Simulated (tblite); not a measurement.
## C6H11FSi: geometry relaxation (part 1 of 2)

- system: C6H11FSi
- method: GFN2-xTB geometry optimisation, gas phase (tblite 0.8.0)

It belongs to a series of runs on one base structure; here: H on C replaced by CH2F.

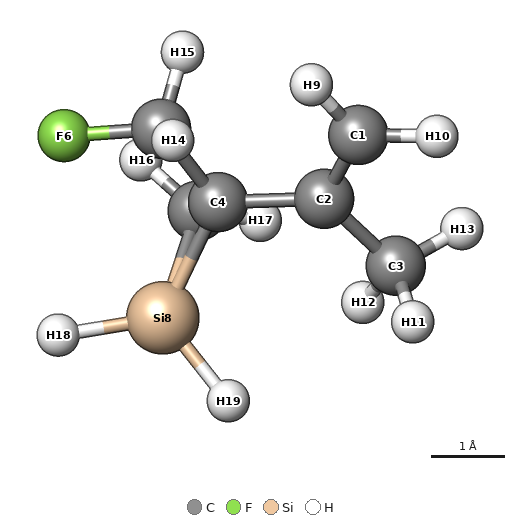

Fig. 1: The starting structure (ball-and-stick view, seen at a tilt; atoms are numbered from 1 in the order of the input). Bond lengths as drawn: C–C 1.34 to 1.52 Å, C–F 1.38 Å, C–H 1.08 to 1.13 Å, C–Si 1.84 to 1.85 Å and H–Si 1.46 to 1.47 Å.

**Results in brief**

| quantity | value |
| --- | --- |
| outcome | converged |
| total energy | −675.9903 eV |
| hardware | 1 CPU thread, shared host |
| wall time | 1.3 s |
| peak memory | 0.18 GiB |

**The input**
```
{"job": {"kind": "relax", "xc": "GFN2-xTB", "basis": "xTB"}, "charge": 0, "multiplicity": 1}
C      0.129800    -0.384400     2.065200
C      0.524100    -0.123800     0.807900
C      2.002300     0.031300     0.551200
C     -0.492900    -0.008400    -0.280500
C     -1.904900    -0.215100     0.221600
F     -2.791200    -0.099500    -0.827800
C     -0.214900     1.170900    -1.204000
Si    -0.029200    -0.487400    -1.992000
H     -0.913100    -0.512800     2.327700
H      0.929600    -0.450000     2.812300
H      2.407800    -1.001100     0.550900
H      2.187400     0.465200    -0.445900
H      2.508200     0.653700     1.300400
H     -2.000000    -1.210000     0.710700
H     -2.205300     0.581200     0.958500
H     -1.113500     1.796600    -1.424300
H      0.720400     1.748400    -1.049200
H     -1.038600    -0.820700    -3.003300
H      1.284200    -1.125000    -2.087100
```

The first line tells a small driver script what to run in tblite; the rest is the geometry in Å.

Launch command:
```bash
OMP_NUM_THREADS=1 python <driver script> task.json out
```

**What the program printed**
```
step      E/eV     max force
  0    -675.56466    2.507
  1    -675.74250    0.899
  2    -675.79392    0.634
  3    -675.84389    0.591
  4    -675.86217    0.451
  5    -675.88256    0.263
  6    -675.89436    0.293
  7    -675.90525    0.222
  8    -675.91257    0.186
  9    -675.91992    0.199
 10    -675.92689    0.240
 11    -675.93344    0.181
 12    -675.93851    0.157
 13    -675.94236    0.119
 14    -675.94571    0.139
 15    -675.94886    0.150
 16    -675.95158    0.127
 17    -675.95375    0.096
 18    -675.95541    0.083
 19    -675.95670    0.082
 20    -675.95778    0.086
 21    -675.95878    0.087
 22    -675.95978    0.075
 23    -675.96067    0.064
 24    -675.96138    0.059
 25    -675.96199    0.078
 26    -675.96263    0.080
 27    -675.96332    0.075
 28    -675.96399    0.062
 29    -675.96458    0.058
 30    -675.96510    0.062
 31    -675.96561    0.057
 32    -675.96605    0.052
 33    -675.96638    0.035
 34    -675.96660    0.037
 35    -675.96679    0.033
 36    -675.96699    0.035
 37    -675.96721    0.033
 38    -675.96746    0.040
 39    -675.96774    0.043
 40    -675.96802    0.034
 41    -675.96825    0.034
 42    -675.96843    0.030
 43    -675.96860    0.031
 44    -675.96880    0.033
 45    -675.96906    0.041
 46    -675.96941    0.048
 47    -675.96989    0.055
 48    -675.97060    0.083
 49    -675.97161    0.092
 50    -675.97286    0.108
 51    -675.97424    0.089
 52    -675.97575    0.078
 53    -675.97700    0.137
 54    -675.97774    0.159
 55    -675.97983    0.121
 56    -675.98100    0.071
 57    -675.98204    0.090
 58    -675.98328    0.075
 59    -675.98417    0.056
 60    -675.98480    0.055
 61    -675.98524    0.070
 62    -675.98575    0.068
 63    -675.98639    0.057
 64    -675.98728    0.054
 65    -675.98769    0.056
 66    -675.98818    0.039
 67    -675.98841    0.032
 68    -675.98858    0.029
 69    -675.98874    0.030
 70    -675.98889    0.035
 71    -675.98901    0.029
 72    -675.98911    0.021
 73    -675.98922    0.020
 74    -675.98936    0.031
 75    -675.98948    0.037
 76    -675.98959    0.029
 77    -675.98969    0.018
 78    -675.98977    0.015
 79    -675.98982    0.017
 80    -675.98986    0.019
 81    -675.98990    0.017
 82    -675.98994    0.014
 83    -675.98999    0.016
 84    -675.99003    0.015
 85    -675.99006    0.015
 86    -675.99010    0.013
 87    -675.99014    0.013
 88    -675.99018    0.014
 89    -675.99021    0.012
 90    -675.99023    0.013
 91    -675.99026    0.012
 92    -675.99029    0.011
 93    -675.99031    0.011
 94    -675.99033    0.008
```

**Trajectory as extended XYZ (Å, eV, eV/Å), 12 of the 95 frames kept, from step=0 to step=94**
```
19
Properties=species:S:1:pos:R:3:forces:R:3 step=0 energy=-675.56466
C     0.1298   -0.3844    2.0652    0.7460   0.1540  -0.3530
C     0.5241   -0.1238    0.8079   -0.7340  -0.1220   1.0010
C     2.0023    0.0313    0.5512   -0.0880  -0.3950  -0.7770
C    -0.4929   -0.0084   -0.2805    0.5430   0.1470   2.1430
C    -1.9049   -0.2151    0.2216   -0.0430   0.6570   0.3760
F    -2.7912   -0.0995   -0.8278    0.0420  -0.3260   0.1980
C    -0.2149    1.1709   -1.2040   -0.2960   1.7210  -0.5410
Si   -0.0292   -0.4874   -1.9920    0.1140  -1.2190  -2.1880
H    -0.9131   -0.5128    2.3277    0.6450  -0.0250   0.3180
H     0.9296   -0.4500    2.8123   -0.8040  -0.0430  -0.0700
H     2.4078   -1.0011    0.5509    0.1450   0.6700   0.0770
H     2.1874    0.4652   -0.4459    0.0780  -0.2020   0.5230
H     2.5082    0.6537    1.3004   -0.2770  -0.3760  -0.1790
H    -2.0000   -1.2100    0.7107   -0.2370   0.4280  -0.5810
H    -2.2053    0.5812    0.9585    0.1630  -0.5000  -0.5190
H    -1.1135    1.7966   -1.4243    1.0020  -0.4430   0.1520
H     0.7204    1.7484   -1.0492   -1.0700  -0.1610   0.2120
H    -1.0386   -0.8207   -3.0033    0.2360  -0.0650   0.3350
H     1.2842   -1.1250   -2.0871   -0.1660   0.1000  -0.1290
19
Properties=species:S:1:pos:R:3:forces:R:3 step=9 energy=-675.91992
C     0.1679   -0.3833    2.1142   -0.0140  -0.0390  -0.0420
C     0.5208   -0.1303    0.8540    0.0150  -0.0130  -0.0660
C     1.9920    0.0065    0.5293   -0.0970  -0.0050   0.1050
C    -0.4601    0.0128   -0.2495    0.0390   0.0810   0.1160
C    -1.8949   -0.1743    0.2039    0.1630  -0.0280  -0.1100
F    -2.7672   -0.1153   -0.8612    0.0670   0.0620  -0.0060
C    -0.2151    1.1852   -1.2379   -0.0250  -0.0760   0.0970
Si   -0.0387   -0.5045   -2.0486    0.0650   0.1340   0.0880
H    -0.8485   -0.5217    2.4318   -0.0210   0.0300  -0.0050
H     0.8975   -0.4785    2.9016    0.0850   0.0120  -0.0960
H     2.4600   -0.9792    0.5434   -0.0260   0.0410  -0.0230
H     2.1816    0.4569   -0.4429   -0.0610  -0.0350   0.1390
H     2.4707    0.6111    1.2992    0.0420  -0.0310  -0.0780
H    -2.0226   -1.1692    0.6439   -0.0660   0.0170   0.0260
H    -2.2075    0.5951    0.9208   -0.0490   0.0230  -0.0950
H    -1.0901    1.7893   -1.4518    0.0290  -0.1240   0.0110
H     0.6344    1.8157   -1.0022   -0.0820  -0.0430  -0.0550
H    -1.0690   -0.8911   -2.9918    0.0130  -0.0590   0.1090
H     1.2792   -1.1160   -2.1636   -0.0750   0.0530  -0.1160
19
Properties=species:S:1:pos:R:3:forces:R:3 step=17 energy=-675.95375
C     0.1735   -0.4001    2.1354    0.0230   0.0580  -0.0320
C     0.5218   -0.1337    0.8781    0.0330  -0.0530  -0.0650
C     1.9876   -0.0043    0.5486   -0.0060   0.0250   0.0170
C    -0.4410    0.0130   -0.2315   -0.0160   0.0810   0.0490
C    -1.8847   -0.1606    0.1825    0.0040  -0.0250  -0.0620
F    -2.7096   -0.0973   -0.9195   -0.0470   0.0150  -0.0350
C    -0.2204    1.1855   -1.2224   -0.0240  -0.0220   0.0190
Si   -0.0254   -0.4923   -2.0368    0.0200  -0.0130   0.0400
H    -0.8420   -0.5120    2.4700    0.0450  -0.0150  -0.0110
H     0.9364   -0.4961    2.8906   -0.0550  -0.0320   0.0350
H     2.4612   -0.9870    0.5393   -0.0590   0.0240  -0.0290
H     2.1445    0.4605   -0.4192    0.0530  -0.0220   0.0190
H     2.4889    0.5947    1.3064    0.0110  -0.0110   0.0020
H    -2.0565   -1.1455    0.6271   -0.0030  -0.0100   0.0560
H    -2.2246    0.6259    0.8683    0.0190   0.0040  -0.0300
H    -1.1205    1.7433   -1.4472    0.0140   0.0170   0.0430
H     0.6050    1.8495   -1.0034   -0.0220  -0.0350  -0.0320
H    -1.0836   -0.9518   -2.9075   -0.0660  -0.0270   0.0180
H     1.2796   -1.0826   -2.2663    0.0760   0.0400  -0.0010
19
Properties=species:S:1:pos:R:3:forces:R:3 step=26 energy=-675.96263
C     0.1787   -0.3973    2.1372   -0.0030   0.0100  -0.0380
C     0.5271   -0.1267    0.8809   -0.0080  -0.0370  -0.0560
C     1.9926   -0.0036    0.5491   -0.0060  -0.0030   0.0140
C    -0.4375    0.0130   -0.2269   -0.0210   0.0770   0.0020
C    -1.8876   -0.1583    0.1700    0.0270   0.0080   0.0000
F    -2.7045   -0.1022   -0.9399    0.0150  -0.0350   0.0080
C    -0.2317    1.1805   -1.2243   -0.0010   0.0150   0.0350
Si   -0.0209   -0.4993   -2.0285   -0.0130   0.0080   0.0010
H    -0.8376   -0.5147    2.4637   -0.0170  -0.0030  -0.0040
H     0.9303   -0.5133    2.8998    0.0010   0.0130   0.0080
H     2.4437   -0.9955    0.5244    0.0110   0.0060  -0.0010
H     2.1685    0.4677   -0.4127   -0.0280   0.0060   0.0210
H     2.5004    0.5782    1.3153    0.0230  -0.0300   0.0130
H    -2.0703   -1.1328    0.6338   -0.0010  -0.0010   0.0100
H    -2.2286    0.6437    0.8356    0.0010   0.0100   0.0270
H    -1.1332    1.7447   -1.4255    0.0220   0.0000  -0.0080
H     0.6007    1.8397   -1.0223    0.0030  -0.0070  -0.0070
H    -1.1061   -0.9878   -2.8475   -0.0210  -0.0540  -0.0280
H     1.3062   -1.0268   -2.2896    0.0160   0.0200   0.0020
19
Properties=species:S:1:pos:R:3:forces:R:3 step=34 energy=-675.96660
C     0.1739   -0.3981    2.1303   -0.0060   0.0040   0.0110
C     0.5291   -0.1281    0.8763    0.0010  -0.0050   0.0010
C     1.9963   -0.0105    0.5526    0.0000   0.0030  -0.0060
C    -0.4370    0.0210   -0.2281    0.0040   0.0350   0.0110
C    -1.8852   -0.1529    0.1722    0.0140  -0.0050  -0.0010
F    -2.6985   -0.1232   -0.9414   -0.0090   0.0000   0.0110
C    -0.2353    1.1858   -1.2273   -0.0060  -0.0020   0.0010
Si   -0.0341   -0.4970   -2.0302    0.0130   0.0090  -0.0060
H    -0.8438   -0.5160    2.4510   -0.0270   0.0090   0.0080
H     0.9192   -0.5128    2.8987    0.0200  -0.0070   0.0110
H     2.4443   -1.0031    0.5060   -0.0210  -0.0080  -0.0190
H     2.1709    0.4811   -0.3983    0.0090   0.0200  -0.0020
H     2.5125    0.5476    1.3310   -0.0140  -0.0110   0.0090
H    -2.0635   -1.1212    0.6500    0.0090  -0.0130   0.0090
H    -2.2338    0.6549    0.8277    0.0040   0.0100  -0.0080
H    -1.1315    1.7592   -1.4233    0.0030  -0.0020   0.0140
H     0.6077    1.8357   -1.0371   -0.0130  -0.0100  -0.0120
H    -1.1129   -1.0406   -2.8246    0.0100  -0.0070  -0.0180
H     1.3121   -0.9724   -2.2931    0.0090  -0.0200  -0.0150
19
Properties=species:S:1:pos:R:3:forces:R:3 step=43 energy=-675.96860
C     0.1696   -0.3944    2.1323   -0.0030   0.0090   0.0020
C     0.5267   -0.1232    0.8788    0.0000  -0.0050  -0.0080
C     1.9927   -0.0135    0.5541    0.0140   0.0010  -0.0020
C    -0.4348    0.0268   -0.2286   -0.0040   0.0250   0.0000
C    -1.8810   -0.1502    0.1756    0.0070  -0.0100  -0.0120
F    -2.6989   -0.1407   -0.9347   -0.0050   0.0030  -0.0020
C    -0.2406    1.1896   -1.2317    0.0020  -0.0100  -0.0030
Si   -0.0328   -0.4943   -2.0320    0.0040  -0.0040  -0.0030
H    -0.8488   -0.5030    2.4542   -0.0200   0.0020   0.0070
H     0.9145   -0.5197    2.8996    0.0180   0.0080   0.0090
H     2.4245   -1.0105    0.4716    0.0040  -0.0100  -0.0120
H     2.1732    0.5073   -0.3801   -0.0050   0.0210  -0.0040
H     2.5141    0.5125    1.3503    0.0210  -0.0180   0.0150
H    -2.0467   -1.1150    0.6652   -0.0190   0.0000   0.0120
H    -2.2317    0.6651    0.8214    0.0010  -0.0160  -0.0090
H    -1.1375    1.7671   -1.4135    0.0160  -0.0170  -0.0130
H     0.6087    1.8358   -1.0557   -0.0230  -0.0020   0.0080
H    -1.0965   -1.0707   -2.8246   -0.0110   0.0190   0.0000
H     1.3156   -0.9596   -2.3097    0.0010   0.0030   0.0140
```

Hardware: one thread of Arm Neoverse N1. The machine was shared with other jobs.
